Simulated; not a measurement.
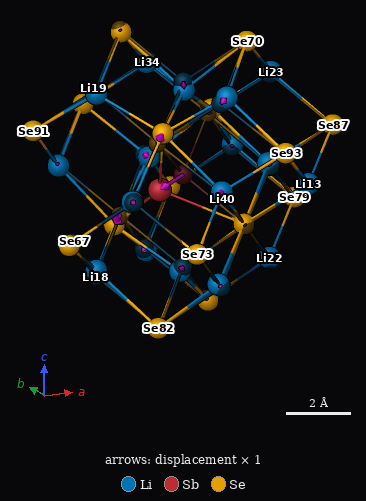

This is a relaxation of a defect cell of composition Li62SbSe32 (cell charge −1). The starting structure is drawn faded, the final one solid; purple arrows show the displacements, at their true length.

A ball-and-stick model of the atoms within 5.0 Å of the atom that moves most (axes of the cell of the calculation (origin shifted)), seen slightly off an axis.

Method: DFT, PBEsol, PAW, plane waves. Set-up: plane-wave cutoff 420 eV; k-point mesh 1 × 1 × 1; mesh shifted by (0.25, 0.25, 0.25); no spin polarisation; atoms relaxed in a fixed cell; force threshold 0.03 eV/Å; at most 80 steps.

Describe the change and its energy.

The energy falls by 3.504 eV per cell of the calculation in 12 geometry steps. The largest force component goes from 1.8 to 0.012 eV/Å. The Sb atom moves most: 1.05 Å along [−3 −1 −1]. Largest moves by element: Sb 1.05 Å, Se 0.59 Å, Li 0.31 Å. The cell doesn't change. Among the contacts that change: Sb–Se 2.592 → 3.796 Å, Sb–Se 2.550 → 2.849 Å, Sb–Se 2.558 → 2.754 Å, Li–Se 2.601 → 2.423 Å. Bonds break: Sb–Se (2.59 → 3.80 Å). Among the angles between lasting bonds that change: Se–Sb–Se 107.8° → 148.8°, Se–Li–Se 108.4° → 135.0°, Se–Li–Se 108.9° → 134.9°.

Limits of the set-up: the cell is charged, on a uniform background, and energies carry no finite-size correction.

The run behind this (95 atoms in its input, 3 SCF iterations) took 24 s (wall time) on one NVIDIA GB300 GPU, with 8 threads of Arm Neoverse V2. Command: `dft run in.yaml --threads 8 --pin off --max-ram 118750MiB --runs-dir r --events-out ev --progress --plain --backend cuda --devices 0,`. The host was shared, and the program was a development build.
